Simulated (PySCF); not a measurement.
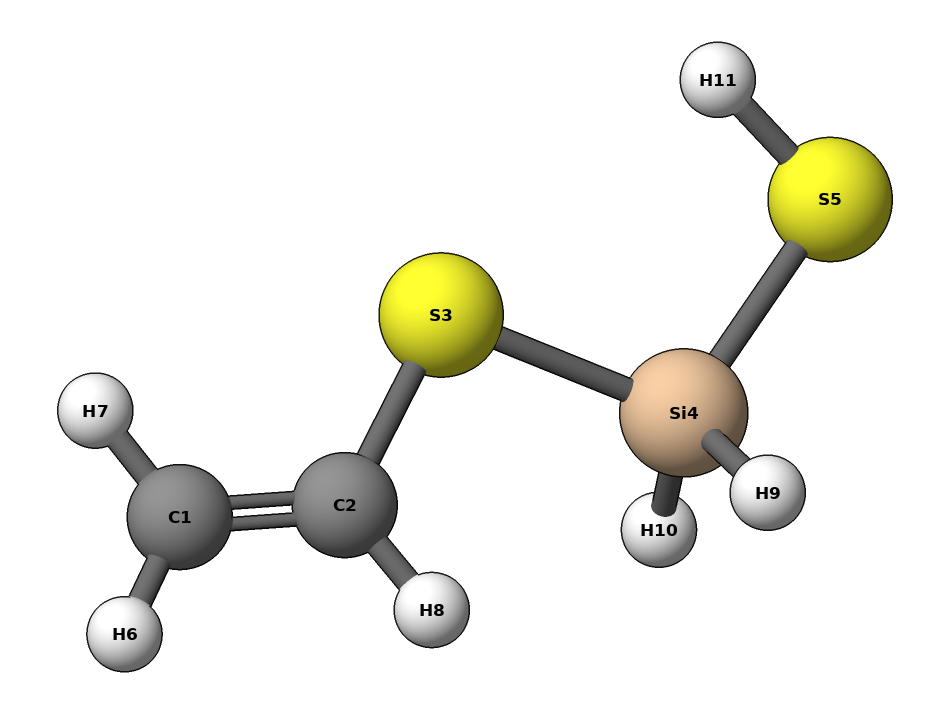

The questions are on Mulliken charges. The computed structure is the end point of a GFN2-xTB optimisation. No frequency run is at hand to confirm it as a minimum. Level of theory: PBE0/pcSseg-1, gas phase (PySCF 2.14.0).

List the Mulliken charges.

```csv
atom,value (e)
C1,−0.13
C2,−0.35
S3,−0.19
Si4,0.56
S5,−0.39
H6,0.13
H7,0.13
H8,0.16
H9,−0.05
H10,−0.04
H11,0.17
```

Mulliken values depend strongly on the basis set and can even reverse the polarity of a bond. The geometry is semi-empirical. Around Si such bond lengths and angles can be off by a tenth of an ångström or more and by several degrees, and values that hang on the shape move with them.

Run time: the PBE0/pcSseg-1 NMR shielding run behind this (11 atoms in its input) needed 23 s of wall time on one thread of Arm Neoverse N1, with a peak memory of 0.67 GiB. The host was shared with other jobs.
